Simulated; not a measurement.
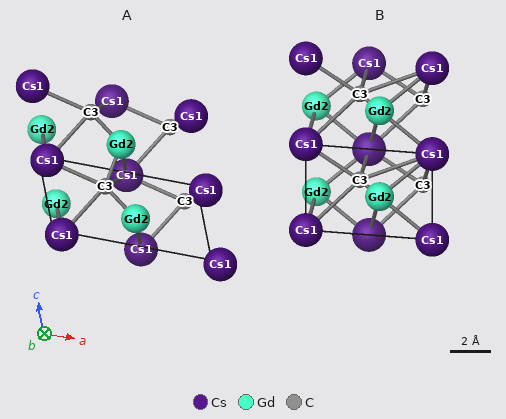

Two geometries of a crystal of CsGdC (a generated structure, set up in Cm) (coarse preliminary run), drawn at one scale. One is the start of a relaxation, the other its converged end. Style: ball-and-stick. Shown: the conventional cell (2 times the calculation's cell), repeated 1 × 1 × 2 with one cell outlined, along the b axis. Lengths and directions refer to the drawn axes.

Level of theory: DFT PBE, scalar-relativistic, plane waves, PAW. Settings: plane-wave cutoff 420 eV; k-point mesh 4 × 4 × 4; occupations gaussian; smearing width 0.1 eV; collinear spin; cell and atoms relaxed; force threshold 0.04 eV/Å; at most 70 steps.

**Which one is relaxed?**

Structure A is the relaxed one. C3 moves most relative to the cell: 0.56 Å roughly along [−1 0 3]. Largest moves by element: C 0.56 Å, Cs 0.50 Å, Gd 0.29 Å. Cell: a 6.415 → 8.165 Å (+27.3 %), b 6.042 → 7.154 Å (+18.4 %), c 4.342 → 3.825 Å (−11.9 %), β 94.4° → 111.8°. Volume +23.6 %. Near-neighbour distances that change, for instance: Cs1–Gd2 3.448 → 4.874 Å, Gd2–C3 3.629 → 2.260 Å, Cs1–C3 3.895 → 5.087 Å, Gd2–C3 (another image) 1.319 → 2.243 Å. New bonds form: Gd2–C3 (3.63 → 2.26 Å). Bonds break: Cs1–Gd2 (3.45 → 4.87 Å). Bond angles that change, for instance: Gd2–Cs1–C3 174.5° → 154.8°, Gd2–Cs1–Gd2 112.7° → 132.2°, Cs1–Gd2–Cs1 112.7° → 132.2°. The space group stays Cm (No. 8). After 14 accepted moves (16 points after the start) the energy has fallen by 3909 meV per atom. Largest force component: 43 eV/Å at the start, 0.03 eV/Å at the end. The pressure goes from 46.89 to −0.05 GPa. At 2 points the geometry stayed and the basis and grid were re-selected for the new cell (energy shift of 16.4 meV per atom at most each time). Cost: 3.8 min on 1 thread of Arm Neoverse V2 (shared host), peak memory 0.41 GiB.
